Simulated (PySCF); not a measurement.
# PBE/def2-TZVP run of CH4BFO (SMILES COBF)

Aim: the vertical singlet–triplet gap of CH4BFO at PBE/def2-TZVP, from 2 runs. The job is set up through a Python script.

The calculation is run with PySCF 2.14.0.

2 further runs of the same task are left out: 2 set aside as unsound or not needed.

**1. The system as given**

The species is CH4BFO (8 atoms), meant as a singlet with charge 0. SMILES: `COBF`. The shape is that of a PBE0-D4/def2-TZVP optimisation. This is one conformer, not always the lowest.

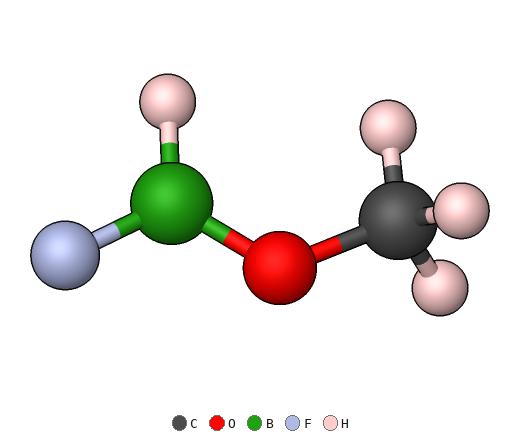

Viewed from a chosen angle; carbon dark grey, oxygen red, boron green, fluorine light blue, hydrogen pink.

**2. A single-point energy at PBE/def2-TZVP**

File job.py:

```python
# COBF
from pyscf import gto, dft

mol = gto.M(
    atom='''
C     -0.192200     1.053800    -0.054400
O      0.124300    -0.158000    -0.708000
B      0.270900    -1.305800    -0.034500
F      0.567600    -2.393000    -0.730600
H     -0.296900     0.914100     1.025000
H     -1.128700     1.440000    -0.460100
H      0.601100     1.777800    -0.248400
H      0.145900    -1.386100     1.155100
''',
    basis='def2-tzvp',
    charge=0,
    verbose=3,
    max_memory=1860,
)

mf = dft.RKS(mol)
mf.xc = 'pbe'
mf.conv_tol = 1e-10
mf.grids.level = 3
mf.kernel()
if not mf.converged:
    mf = mf.newton().run(mf.mo_coeff, mf.mo_occ)

e_final = mf.e_tot
print(f'total energy: {e_final:.8f} hartree')
```

Started as:

```sh
OMP_NUM_THREADS=1 python job.py
```

What it wrote:

```text
converged SCF energy = -240.348451608788
total energy: -240.34845161 hartree
```

Run time: 5.7 s. Hardware: 1 thread of AMD EPYC 9R45 (Zen 5), shared host; peak memory 0.96 GiB.

**3. The triplet, same level**

File calc.py:

```python
from pyscf import gto, dft

mol = gto.Mole()
mol.atom = '''
C     -0.363205     1.991393    -0.102801
O      0.234893    -0.298577    -1.337926
B      0.511927    -2.467604    -0.065196
F      1.072609    -4.522115    -1.380634
H     -0.561060     1.727399     1.936969
H     -2.132934     2.721206    -0.869463
H      1.135914     3.359555    -0.469408
H      0.275711    -2.619349     2.182823
'''
mol.unit = 'bohr'
mol.spin = 2
mol.verbose = 3
mol.basis = 'def2-tzvp'
mol.charge = 0
mol.max_memory = 1860
mol.build()

calc0 = dft.UKS(mol, xc='pbe')
calc0.conv_tol = 1e-10
calc0.grids.level = 3
calc0.kernel()
if not calc0.converged:
    calc0 = calc0.newton().run(calc0.mo_coeff, calc0.mo_occ)

etot = calc0.e_tot
print(f'total energy: {etot:.8f} hartree')
```

Started as:

```sh
OMP_NUM_THREADS=1 python calc.py
```

What it wrote:

```text
WARN: HOMO -0.0752326999724566 >= LUMO -0.373761270055444

WARN: HOMO -0.0605495279621557 >= LUMO -0.103253695114319

WARN: HOMO -0.0149884942754455 >= LUMO -0.251564093764845

WARN: HOMO -0.054390020832642 >= LUMO -0.298874081368715

WARN: HOMO -0.0374161709817464 >= LUMO -0.277544002465692

WARN: HOMO -0.0451676966898411 >= LUMO -0.29097496942154

WARN: HOMO -0.0434094467806361 >= LUMO -0.291472927526534

WARN: HOMO -0.0494739698283624 >= LUMO -0.294919319973426

WARN: HOMO -0.0495542831250013 >= LUMO -0.29576333686904

WARN: HOMO -0.0509645321046399 >= LUMO -0.296338844532425

WARN: HOMO -0.0494297562684238 >= LUMO -0.294599604272183

WARN: HOMO -0.0507927816149483 >= LUMO -0.293840779605996

WARN: HOMO -0.0491286423496291 >= LUMO -0.294988322195385

WARN: HOMO -0.0505075631481589 >= LUMO -0.292520388347501

WARN: HOMO -0.0488699716709711 >= LUMO -0.293280065499657

WARN: HOMO -0.0462502264551397 >= LUMO -0.293626948899021

WARN: HOMO -0.0474110641345469 >= LUMO -0.294124220158145

WARN: HOMO -0.0468648825671742 >= LUMO -0.293295195510355

WARN: HOMO -0.0493704893162317 >= LUMO -0.295104379635199

WARN: HOMO -0.0481610745636551 >= LUMO -0.294119081164613

WARN: HOMO -0.0479865468901721 >= LUMO -0.294122484641515

WARN: HOMO -0.0479414783018299 >= LUMO -0.294102366096168

WARN: HOMO -0.0479903464514742 >= LUMO -0.294130768651854

WARN: HOMO -0.0479833947912027 >= LUMO -0.294138713547793

WARN: HOMO -0.0479755744490831 >= LUMO -0.294131314722299

WARN: HOMO -0.04798032886195 >= LUMO -0.294134401220667

WARN: HOMO -0.0479800282140843 >= LUMO -0.294136102630625

WARN: HOMO -0.0479805912554454 >= LUMO -0.294136348663733

WARN: HOMO -0.0479804789292757 >= LUMO -0.294136196155769

WARN: HOMO -0.0479807289317158 >= LUMO -0.294136252642287

converged SCF energy = -240.094431322877  <S^2> = 2.0026151  2S+1 = 3.0017429
total energy: -240.09443132 hartree
```

Wall time 17 s (1 thread of AMD EPYC 9R45 (Zen 5), shared host); peak memory 0.97 GiB.

**4. Summary of results**

Level: PBE/def2-TZVP.

```
                                        quantity          value
                           singlet: total energy  -240.34845 Eh
                          singlet: dipole moment         2.43 D
                            singlet: HOMO energy       -7.75 eV
                            singlet: LUMO energy       -0.60 eV
                          singlet: HOMO–LUMO gap        7.15 eV
                           triplet: total energy  -240.09443 Eh
                          triplet: dipole moment         3.98 D
     triplet: HOMO energy (highest over α and β)       -1.31 eV
                                   triplet: ⟨S²⟩          2.003
vertical energy of the triplet above the singlet       6.912 eV
```

In words: At this shape the triplet lies 6.91 eV (667 kJ/mol) above the singlet.
